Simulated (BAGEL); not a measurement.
# BF2 (SMILES F[B]F) at UHF/STO-3G (density fitting with qzvpp-jkfit)

Aim: the energy change on altering one bond length of BF2 at UHF/STO-3G (density fitting with qzvpp-jkfit), from 2 runs. 

The results are computed with BAGEL 1.2.2.

13 further runs of the same task are left out: 13 set aside as unsound or not needed.

### Step 1. The structure to begin with

BF2 has 3 atoms, charge 0, and is taken as a doublet. SMILES: `F[B]F`. The coordinates come from a PBE0-D4/def2-TZVP relaxation.

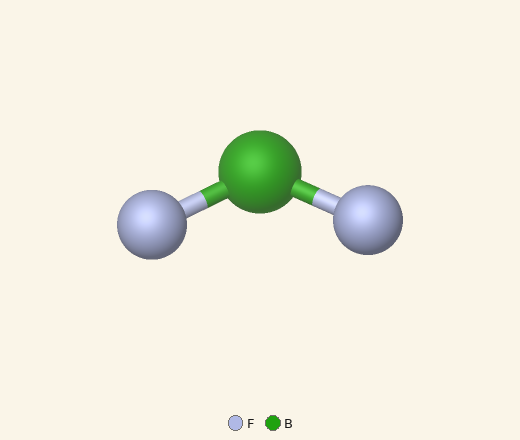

Viewed from a chosen angle; fluorine light blue, boron green.

### Step 2. The energy at UHF/STO-3G (density fitting with qzvpp-jkfit)

File job.json:

```json
{ "bagel": [

{
  "title": "molecule",
  "basis": "sto-3g",
  "df_basis": "qzvpp-jkfit",
  "angstrom": true,
  "geometry": [
    { "atom": "F", "xyz": [    0.513100,   -1.044300,    0.160000 ] },
    { "atom": "B", "xyz": [    0.279000,    0.240500,    0.181300 ] },
    { "atom": "F", "xyz": [   -0.802900,    0.738900,   -0.354600 ] }
  ]
},
{ "title": "uhf", "nopen": 1 },
{ "title": "print", "file": "orbitals.molden", "orbitals": true }

]}
```

Command:

```
$ BAGEL_NUM_THREADS=1 BAGEL job.json > job.out
```

The log of the run:

```text
* using 1 threads per process

  ===============================================================
  ===============================================================

  *** Geometry ***

  { "atom" : "F", "xyz" : [      0.969618,     -1.973441,      0.302356 ] },
  { "atom" : "B", "xyz" : [      0.527234,      0.454479,      0.342607 ] },
  { "atom" : "F", "xyz" : [     -1.517261,      1.396319,     -0.670097 ] },

  Number of auxiliary basis functions:      229

  Since a DF basis is specified, we compute 2- and 3-index integrals:
    o Being stored without compression. Storage requirement is 0.000 GB

  Number of basis functions:       15
  Number of electrons      :       23

    * METHOD: MOLECULE                             0.03

  *** Open-shell HF ***

  === Nuclear Repulsion ===
    55.3022842978

      * DIIS with orbital gradients will be used.

  === UHF iteration (sto-3g) ===
      0       -220.40221464          0.05937869           0.00
      1       -220.47151217          0.01511556           0.00
      2       -220.47748253          0.00475886           0.00
      3       -220.47829441          0.00181486           0.00
      4       -220.47866271          0.00029804           0.00
      5       -220.47869195          0.00009018           0.00
      6       -220.47869581          0.00001845           0.00
      7       -220.47869587          0.00000571           0.00
      8       -220.47869588          0.00000155           0.00
      9       -220.47869589          0.00000025           0.00
     10       -220.47869589          0.00000008           0.00
     11       -220.47869589          0.00000001           0.00
     12       -220.47869589          0.00000000           0.00
    * SCF iteration converged.

    * S^2 (UHF) is 0.7536

    * Permanent dipole moment:
           (   -0.119552,    -0.110812,    -0.078564) a.u.

    * METHOD: UHF                                  0.05

    * METHOD: PRINT                                0.00

  ===============================================================
```

It took 0.58 s on 1 thread of AMD EPYC 9R14 (Zen 4), shared host; peak memory 0.08 GiB.

### Step 3. The distorted shape, same level

File input.json:

```json
{ "bagel": [

{
  "title": "molecule",
  "basis": "sto-3g",
  "df_basis": "qzvpp-jkfit",
  "angstrom": true,
  "geometry": [
    { "atom": "F", "xyz": [       0.583336,      -1.429774,       0.153609 ] },
    { "atom": "B", "xyz": [       0.279000,       0.240500,       0.181300 ] },
    { "atom": "F", "xyz": [      -0.802900,       0.738900,      -0.354600 ] }
  ]
},

{ "title": "uhf", "nopen": 1 },

{ "title": "print", "file": "orbitals.molden", "orbitals": true }

]}
```

Command:

```
$ BAGEL_NUM_THREADS=1 BAGEL input.json > input.out
```

The log of the run:

```text
* using 1 threads per process

  ===============================================================
  ===============================================================

  *** Geometry ***

  { "atom" : "F", "xyz" : [      1.102345,     -2.701881,      0.290279 ] },
  { "atom" : "B", "xyz" : [      0.527234,      0.454479,      0.342607 ] },
  { "atom" : "F", "xyz" : [     -1.517261,      1.396319,     -0.670097 ] },

  Number of auxiliary basis functions:      229

  Since a DF basis is specified, we compute 2- and 3-index integrals:
    o Being stored without compression. Storage requirement is 0.000 GB

  Number of basis functions:       15
  Number of electrons      :       23

    * METHOD: MOLECULE                             0.03

  *** Open-shell HF ***

  === Nuclear Repulsion ===
    48.5930302456

      * DIIS with orbital gradients will be used.

  === UHF iteration (sto-3g) ===
      0       -220.23990896          0.07544776           0.00
      1       -220.36522271          0.03447872           0.00
      2       -220.38832466          0.01195667           0.00
      3       -220.39246742          0.00386075           0.00
      4       -220.39442260          0.00116099           0.00
      5       -220.39457671          0.00072706           0.00
      6       -220.39474435          0.00043020           0.00
      7       -220.39485660          0.00026491           0.00
      8       -220.39491491          0.00014517           0.00
      9       -220.39493464          0.00006939           0.00
     10       -220.39493666          0.00003662           0.00
     11       -220.39493692          0.00002467           0.00
     12       -220.39493709          0.00001016           0.00
     13       -220.39493712          0.00000267           0.00
     14       -220.39493712          0.00000112           0.00
     15       -220.39493712          0.00000050           0.00
     16       -220.39493712          0.00000029           0.00
     17       -220.39493712          0.00000017           0.00
     18       -220.39493712          0.00000012           0.00
     19       -220.39493712          0.00000009           0.00
     20       -220.39493712          0.00000005           0.00
     21       -220.39493712          0.00000002           0.00
     22       -220.39493712          0.00000001           0.00
    * SCF iteration converged.

    * S^2 (UHF) is 0.8036

    * Permanent dipole moment:
           (    0.079594,    -0.472626,    -0.011416) a.u.

    * METHOD: UHF                                  0.08

    * METHOD: PRINT                                0.00

  ===============================================================
```

Wall time 0.63 s (1 thread of AMD EPYC 9R14 (Zen 4), shared host); peak memory 0.08 GiB.

### Step 4. What came out

Level: UHF/STO-3G (density fitting with qzvpp-jkfit).

```
                                                         quantity          value
                                        first shape: total energy  -220.47870 Eh
                                       first shape: dipole moment         0.46 D
                                                first shape: ⟨S²⟩          0.754
                                    distorted shape: total energy  -220.39494 Eh
                                   distorted shape: dipole moment         1.22 D
                                            distorted shape: ⟨S²⟩          0.804
energy change with the F1–B2 bond stretched from 1.306 to 1.698 Å       2.279 eV
```

With the F1–B2 bond stretched from 1.306 to 1.698 Å the energy rises by 2.28 eV (53 kcal/mol). The first shape isn't relaxed at this level, so the change isn't measured from a minimum. The minimal basis adds a large error of its own.
